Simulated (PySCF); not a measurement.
C₆H₇O (SMILES Cc1[c]cc(C)o1) (doublet)

```xyz
14

C     2.5482   -0.4077   -0.2223
C     1.1938    0.0350    0.1930
C     0.7449    0.8349    1.1851
C    -0.6592    0.9181    1.1206
C    -1.0002    0.1372    0.0541
C    -2.3233   -0.1917   -0.5391
O     0.1088   -0.4016   -0.5149
H     2.7555   -0.0924   -1.2444
H     3.2892    0.0254    0.4425
H     2.6231   -1.4939   -0.1837
H    -1.3158    1.4675    1.7613
H    -3.1115    0.3022    0.0212
H    -2.3645    0.1348   -1.5778
H    -2.4897   -1.2683   -0.5177
```

Geometry: GFN2-xTB.

Level of theory: PySCF 2.14.0, density-fitted response routines, UKS B3LYP, pcH-1 on C H O, non-relativistic, mean-field spin-orbit, GIAO.

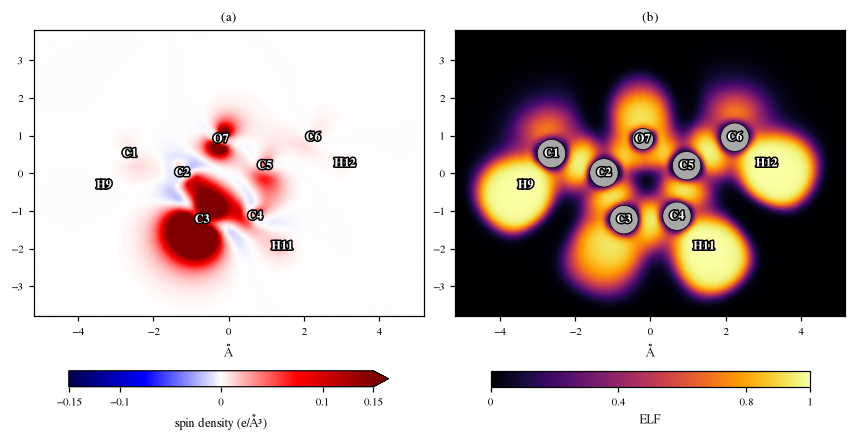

Figure 1. (a) spin density; (b) electron localisation function on the plane of atoms C2, O7 and C5. Grey discs cover the atomic cores in the ELF map.

Q: What does the map show?

A:
- Atoms in the plane: C, O and H.
- C–C (1.35 Å): the ELF peaks at about 0.90 between the atoms, as expected for a covalent bond.
- C–O (1.36 Å): the ELF peaks at about 0.90 between the atoms (a shared but strongly polarised pair).
- C–H (1.07 Å): the ELF climbs to about 1 towards the hydrogen, as it does in any bond to H (an ordinary covalent bond to hydrogen).
- C–C (1.41 Å): the ELF peaks at about 0.95 between the atoms (a covalent bond).
- C–C (1.48 Å): the ELF peaks at about 0.95 between the atoms (localised, covalent bonding).
- The ELF also peaks beside C3 and O7, away from the bonds: non-bonding electrons, paired or unpaired.
- The unpaired spin (1 electron) lies mostly on C3 (about 0.8), in electrons by Hirshfeld's partition.

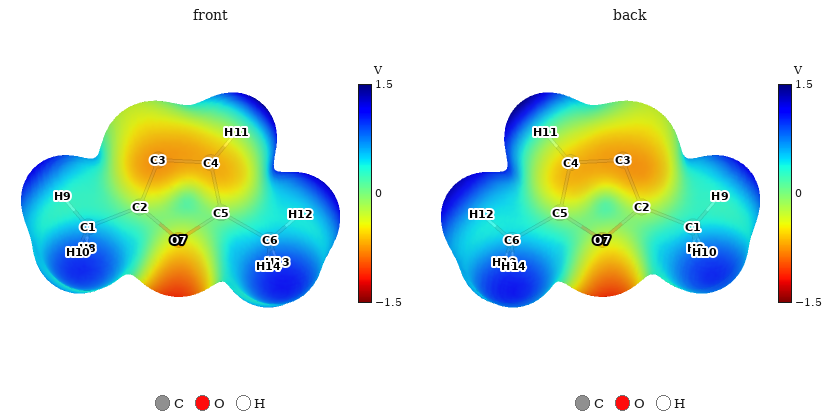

Figure 2. The molecular electrostatic potential painted on the density surface at 0.004 e/bohr³, seen from the front and from behind; red is negative and blue positive.

Q: Which sites attract a positive test charge, and which a negative one?

A: A positive charge is drawn to the negative regions and a negative charge to the positive ones. The most negative region (about −1.1 V) lies over O7, the most positive (about +1.4 V) over H11. O7 is a likely acceptor of a hydrogen bond.

The PySCF run behind this (14 atoms in its input) took 50 s of wall time on one thread of Arm Neoverse V1, with a peak memory of 0.88 GiB. The host was shared, so the time is rough.
